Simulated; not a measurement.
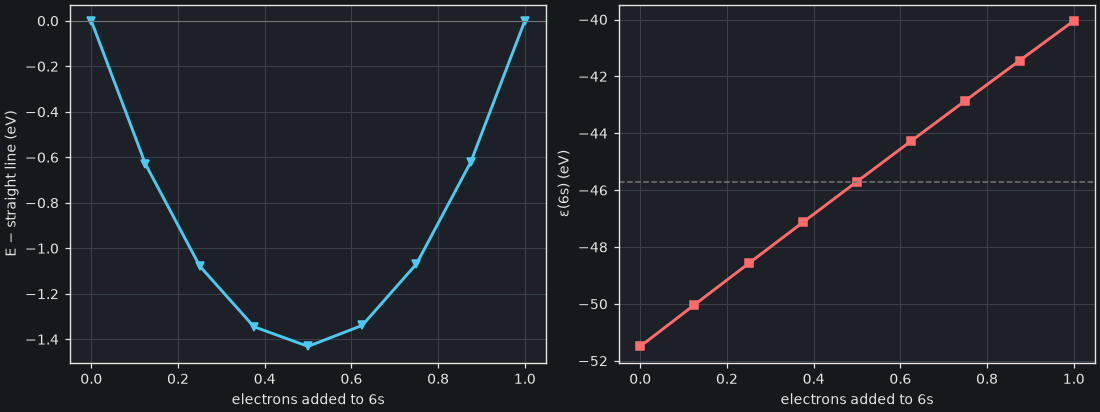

All numbers are computed, not measured: Dirac Kohn-Sham, PBEsol, spin-unpolarised, spherical densities, finite nucleus (the in-house radial solver). The occupation of the 6s shell is varied from Rn³⁺ ([Xe] 4f14 5d10 6s1 6p4 (6p1/2: 2, 6p3/2: 2)) to Rn²⁺ ([Xe] 4f14 5d10 6s2 6p4 (6p1/2: 2, 6p3/2: 2)), with spherical fractional occupations. The plot shows the total energy less the straight line between the end points, and the eigenvalue of 6s (the dashed line is minus the energy to take the whole electron out).

What does the shape say about the method?

The curve is convex (below the straight line), with the largest deviation among the points computed, −1.43 eV, at 0.5. The end points differ by 45.7 eV, the energy to take the electron out. The eigenvalue, which is the slope of the energy (Janak's theorem), moves from −51.5 eV at 0 to −40.0 eV at 1; for a straight line it would stay constant, and a parabola would sag by an eighth of this change, scaled to a whole electron, 1.43 eV. Convexity is the delocalisation error: fractional charges are too low in energy. The shell lies under occupied ones, so the straight line is a guide here rather than an exact condition.

Cost: 9 timed runs behind this took 0.18 s of wall time each, on one thread (processor not recorded).
